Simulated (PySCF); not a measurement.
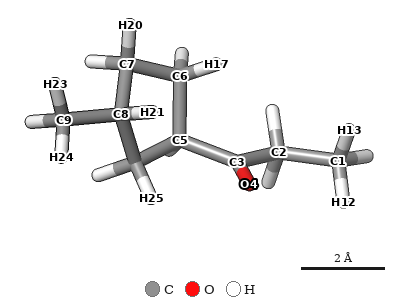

C9H16O, before the relaxation. A stick model, seen at a tilt.

The start comes from GFN2-xTB.

The calculation used PBE0-D3(BJ)/def2-SVP geometry optimisation, gas phase (PySCF).

```xyz
26

C     3.8058   -0.5615    0.4843
C     2.7036   -0.0371   -0.4260
C     1.3595   -0.6733   -0.1317
O     1.2372   -1.6644    0.5408
C     0.1836    0.0672   -0.7450
C    -0.1181    1.3136    0.1264
C    -1.6367    1.3279    0.2775
C    -2.0006   -0.1555    0.3396
C    -3.4812   -0.4329    0.1334
C    -1.1101   -0.7629   -0.7489
H     4.7673   -0.1369    0.2067
H     3.8627   -1.6444    0.4129
H     3.5935   -0.3027    1.5187
H     2.6113    1.0474   -0.3443
H     2.9394   -0.2656   -1.4697
H     0.4576    0.3734   -1.7572
H     0.3450    1.1975    1.1088
H     0.2655    2.2281   -0.3247
H    -2.0983    1.7800   -0.6026
H    -1.9587    1.8802    1.1592
H    -1.6915   -0.5533    1.3108
H    -3.8131   -0.0446   -0.8277
H    -4.0696    0.0403    0.9164
H    -3.6745   -1.5027    0.1572
H    -0.8969   -1.8133   -0.5555
H    -1.6038   -0.6820   -1.7184
```

**Predict the outcome.**

The energy falls by 0.071 eV in 6 geometry steps. H13 moves most after the best rigid fit: 0.16 Å. By element the largest moves are H 0.16 Å, C 0.09 Å, O 0.05 Å. Among the contacts that change: C2–H15 1.094 → 1.106 Å, C10–H25 1.089 → 1.099 Å, C5–C6 1.550 → 1.560 Å, C1–C2 1.523 → 1.515 Å. Among the angles between lasting bonds that change: H14–C2–H15 107.3° → 104.7°, C2–C3–C5 113.8° → 116.1°.

Final geometry:

```xyz
26

C     3.8044   -0.6242    0.5113
C     2.7194   -0.0229   -0.3590
C     1.3558   -0.6484   -0.1520
O     1.2125   -1.6602    0.4933
C     0.1825    0.0821   -0.7801
C    -0.1342    1.3588    0.0581
C    -1.6503    1.3445    0.2315
C    -1.9905   -0.1420    0.3194
C    -3.4658   -0.4755    0.2071
C    -1.1135   -0.7428   -0.7824
H     4.7876   -0.1907    0.2777
H     3.8567   -1.7126    0.3687
H     3.5954   -0.4503    1.5773
H     2.6324    1.0683   -0.2172
H     2.9538   -0.1485   -1.4329
H     0.4759    0.3747   -1.8016
H     0.3461    1.2869    1.0490
H     0.2440    2.2783   -0.4122
H    -2.1411    1.7760   -0.6596
H    -1.9880    1.9250    1.1045
H    -1.6110   -0.5174    1.2881
H    -3.8783   -0.1131   -0.7495
H    -4.0475   -0.0130    1.0197
H    -3.6353   -1.5625    0.2533
H    -0.9068   -1.8097   -0.6179
H    -1.6251   -0.6382   -1.7538
```

After the run, drawn alike:

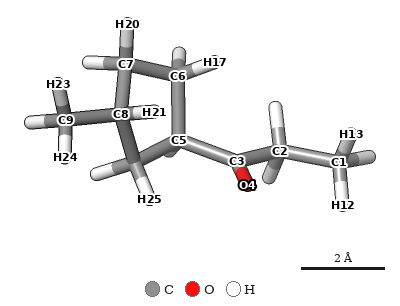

The PBE0-D3(BJ)/def2-SVP geometry optimisation behind this (26 atoms in its input) took 2.1 min (wall time) on one thread of Intel Xeon 6975P-C, with a peak memory of 0.95 GiB. The host was shared with other jobs, which can slow a run.
